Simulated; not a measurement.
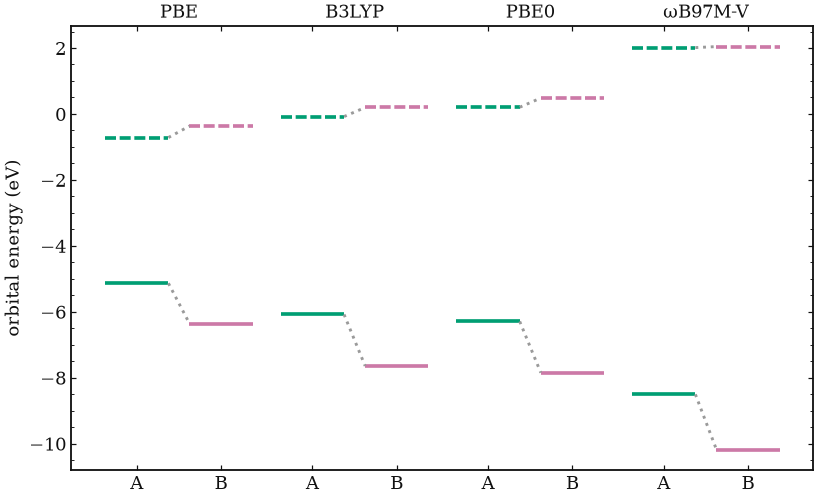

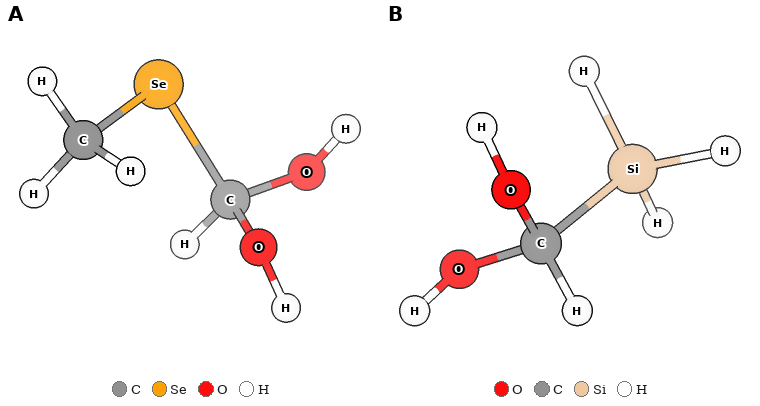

One change: A, C₂H₆O₂Se (SMILES C[Se]C(O)O), becomes B, CH₆O₂Si (SMILES OC(O)[SiH3]). CH₃Se (bound through Se) on C is replaced by SiH₃. HOMO (solid) and LUMO (dashed) computed in def2-TZVPP at PBE0-D4/def2-TZVP geometries, both minima by their frequencies, gas phase. Empty levels above zero depend strongly on the basis.

What does the change do to HOMO and LUMO?

Answer. PBE: the HOMO falls by 1.22 eV, the LUMO rises by 0.35 eV, and the separation goes from 4.42 to 5.99 eV. B3LYP: the HOMO falls by 1.56 eV, the LUMO rises by 0.27 eV, and the separation goes from 6.00 to 7.84 eV. PBE0: the HOMO falls by 1.56 eV, the LUMO rises by 0.28 eV, and the separation goes from 6.50 to 8.33 eV. ωB97M-V: the HOMO falls by 1.68 eV, the LUMO rises by 0.03 eV, and the separation goes from 10.52 to 12.22 eV.

Do the functionals agree on the effect?

Answer. They agree on the direction for both levels; the HOMO shift lies between −1.68 and −1.22 eV and the LUMO shift between 0.03 and 0.35 eV, while the separations themselves differ by up to 6.2 eV between functionals.

Caveats: one conformer of each flexible molecule.
